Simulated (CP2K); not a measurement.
# B2H3ClO (SMILES BOBCl): MNDO

What is the energy difference between two shapes of B2H3ClO at MNDO? 

Program for the calculation: CP2K 2026.2.

3 further runs of the same task are left out: 1 that didn't finish, 2 set aside as unsound or not needed.

## Step 1: The structure to begin with

B2H3ClO: 7 atoms, total charge 0, spin state singlet. SMILES: `BOBCl`. The shape is that of a GFN2-xTB optimisation. This is one conformer, not always the lowest.

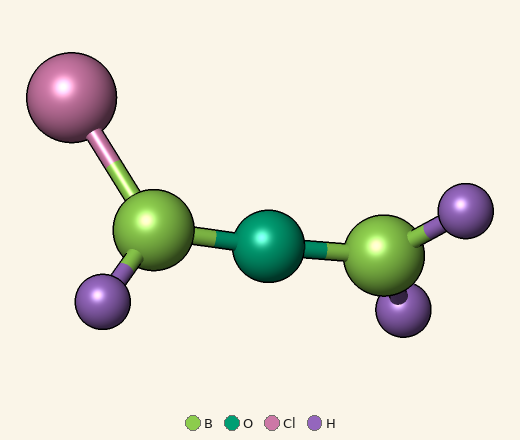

Viewed from a chosen angle; boron green, oxygen teal, chlorine pink, hydrogen purple.

## Step 2: The energy at MNDO

Input file molecule.inp:

```
&global
    project molecule
    run_type ENERGY
    print_level MEDIUM
&end global

&force_eval
    method QUICKSTEP
    &dft
        charge 0
        multiplicity 1
        &qs
            method MNDO
            eps_default 1.0E-10
            &se
                &coulomb
                    cutoff [angstrom] 50
                    rc_range [angstrom] 0
                &end coulomb
                &exchange
                    cutoff [angstrom] 50
                    rc_range [angstrom] 0
                &end exchange
            &end se
        &end qs
        # no periodic images
        &poisson
            periodic NONE
            poisson_solver ANALYTIC
        &end poisson
        # self-consistent field
        &scf
            scf_guess ATOMIC
            eps_scf 1.0E-07
            max_scf 150
            added_mos 4
            &diagonalization
                algorithm STANDARD
            &end diagonalization
            &mixing
                method DIRECT_P_MIXING
                alpha 0.4
            &end mixing
        &end scf
        &print
            &moments
                periodic F
                reference COM
                max_moment 1
            &end moments
            &mo ON
                energies T
                occupation_numbers T
                ndigits 6
                &each
                    qs_scf 0
                &end each
                add_last NUMERIC
            &end mo
            &hirshfeld OFF
            &end hirshfeld
        &end print
    &end dft
    &subsys
        &cell
            abc [angstrom] 10.6 12.3 10.1
            periodic NONE
        &end cell
        &coord
            B     -0.401850     1.284470     0.032720
            O      0.042440     0.065840    -0.098850
            B      0.451820    -1.162080    -0.156390
            Cl    -0.076790    -2.287410     1.063070
            H      0.225320     2.057780     0.660650
            H     -1.409640     1.586250    -0.495280
            H      1.168700    -1.544860    -1.005930
        &end coord
        &topology
            &center_coordinates
            &end center_coordinates
        &end topology
    &end subsys
&end force_eval
```

Launch:

```bash
OMP_NUM_THREADS=1 cp2k.psmp -i molecule.inp > molecule.out 2>&1
```

The log of the run:

```text
CP2K| version string:                                       CP2K version 2026.2
[...]
 GLOBAL| Method name                                                        CP2K
[...]
 GLOBAL| Run type                                                         ENERGY
[...]
                             - Atoms:                                          7
[...]
                             - Spherical basis functions:                     19
[...]
 Number of electrons:                                                         22
[...]
     1 P_Mix/Diag. 0.40E+00    0.0     0.78747986       -26.4844556859 -2.65E+01
[...]
    16 DIIS/Diag.  0.33E-07    0.0     0.00000005       -31.7112632961 -3.94E-13
  *** SCF run converged in    16 steps ***
  Core-core repulsion energy [eV]:                           1137.75133024723868
  Core Hamiltonian energy [eV]:                             -1399.54910579468310
  Two-electron integral energy [eV]:                        -1202.21916515739781
  Electronic energy [eV]:                                   -2000.65868837338212
  Total energy [eV]:                                         -862.90735812614332
  Atomic reference energy [eV]:                               857.72383486039575
  Heat of formation [kcal/mol]:                              -119.53489567826004
[...]
 SE_DIPOLE| Moment [Debye]         -0.35483770      -0.92147315       0.88415488
 SE_DIPOLE| Derivative [a.u.]       0.00000000       0.00000000       0.00000000
 ENERGY| Total FORCE_EVAL ( QS ) energy [hartree]            -31.711263296086827
[...]
```

It took 0.99 s on 1 thread of Intel Xeon 6975P-C (Granite Rapids), shared host; peak memory 0.19 GiB.

## Step 3: The distorted shape

Input file gas.inp:

```
&GLOBAL
  PROJECT gas
  RUN_TYPE ENERGY
  PRINT_LEVEL MEDIUM
&END GLOBAL
&FORCE_EVAL
  METHOD Quickstep
  &DFT
    CHARGE 0
    MULTIPLICITY 1
    &QS
      METHOD MNDO
      EPS_DEFAULT 1.0E-10
      &SE
        &COULOMB
          CUTOFF [angstrom] 50
          RC_RANGE [angstrom] 0
        &END COULOMB
        &EXCHANGE
          CUTOFF [angstrom] 50
          RC_RANGE [angstrom] 0
        &END EXCHANGE
      &END SE
    &END QS
    &POISSON
      PERIODIC NONE
      POISSON_SOLVER ANALYTIC
    &END POISSON
    &SCF
      SCF_GUESS ATOMIC
      EPS_SCF 1.0E-07
      MAX_SCF 150
      ADDED_MOS 4
      &DIAGONALIZATION
        ALGORITHM STANDARD
      &END DIAGONALIZATION
      &MIXING
        METHOD DIRECT_P_MIXING
        ALPHA 0.4
      &END MIXING
    &END SCF
    &PRINT
      &MOMENTS
        PERIODIC F
        REFERENCE COM
        MAX_MOMENT 1
      &END MOMENTS
      &MO ON
        ENERGIES T
        OCCUPATION_NUMBERS T
        NDIGITS 6
        &EACH
          QS_SCF 0
        &END EACH
        ADD_LAST NUMERIC
      &END MO
      &HIRSHFELD OFF
      &END HIRSHFELD
    &END PRINT
  &END DFT
  &SUBSYS
    &CELL
      ABC [angstrom] 10.7 12.3 10.2
      PERIODIC NONE
    &END CELL
    &COORD
      B     -0.413303     1.294726     0.111939
      O      0.092040     0.150951    -0.131917
      B      0.560764    -1.072946    -0.216680
      Cl    -0.070709    -2.328846     1.236520
      H      0.143677     1.993235     0.657645
      H     -1.450528     1.600143    -0.516254
      H      1.298340    -1.438332    -1.008511
    &END COORD
    &TOPOLOGY
      &CENTER_COORDINATES
      &END CENTER_COORDINATES
    &END TOPOLOGY
  &END SUBSYS
&END FORCE_EVAL
```

Launch:

```bash
OMP_NUM_THREADS=1 cp2k.psmp gas.inp > gas.out
```

The log of the run:

```text
CP2K| version string:                                       CP2K version 2026.2
[...]
 GLOBAL| Method name                                                        CP2K
[...]
 GLOBAL| Run type                                                         ENERGY
[...]
                             - Atoms:                                          7
[...]
                             - Spherical basis functions:                     19
[...]
 Number of electrons:                                                         22
[...]
     1 P_Mix/Diag. 0.40E+00    0.0     0.80425716       -26.5213913984 -2.65E+01
[...]
    19 DIIS/Diag.  0.16E-07    0.0     0.00000006       -31.6782045928 -2.84E-14
  *** SCF run converged in    19 steps ***
  Core-core repulsion energy [eV]:                           1106.34031765454301
  Core Hamiltonian energy [eV]:                             -1405.35009167906992
  Two-electron integral energy [eV]:                        -1125.99602207519433
  Electronic energy [eV]:                                   -1968.34810271666697
  Total energy [eV]:                                         -862.00778506212407
  Atomic reference energy [eV]:                               857.72383486039575
  Heat of formation [kcal/mol]:                               -98.79024636356175
[...]
 SE_DIPOLE| Moment [Debye]         -0.97813143      -1.67649278       1.92663706
 SE_DIPOLE| Derivative [a.u.]       0.00000000       0.00000000       0.00000000
 ENERGY| Total FORCE_EVAL ( QS ) energy [hartree]            -31.678204592833758
[...]
```

Run time: 1 s. Hardware: 1 thread of Intel Xeon 6975P-C (Granite Rapids), shared host; peak memory 0.19 GiB.

## Step 4: Results

At MNDO:

| quantity | value |
| --- | --- |
| first shape: total energy | -31.71126 Eh |
| first shape: dipole moment | 1.33 D |
| first shape: HOMO energy | -11.94 eV |
| first shape: LUMO energy | 0.27 eV |
| first shape: HOMO–LUMO gap | 12.20 eV |
| first shape: heat of formation | -119.5 kcal/mol |
| distorted shape: total energy | -31.67820 Eh |
| distorted shape: dipole moment | 2.73 D |
| distorted shape: HOMO energy | -11.98 eV |
| distorted shape: LUMO energy | -0.49 eV |
| distorted shape: HOMO–LUMO gap | 11.50 eV |
| distorted shape: heat of formation | -98.8 kcal/mol |
| energy change with the atoms displaced | 0.900 eV |

**Reading.** With the atoms displaced the energy rises by 0.90 eV (86.8 kJ/mol). The first shape isn't relaxed at this level, so the change isn't measured from a minimum.
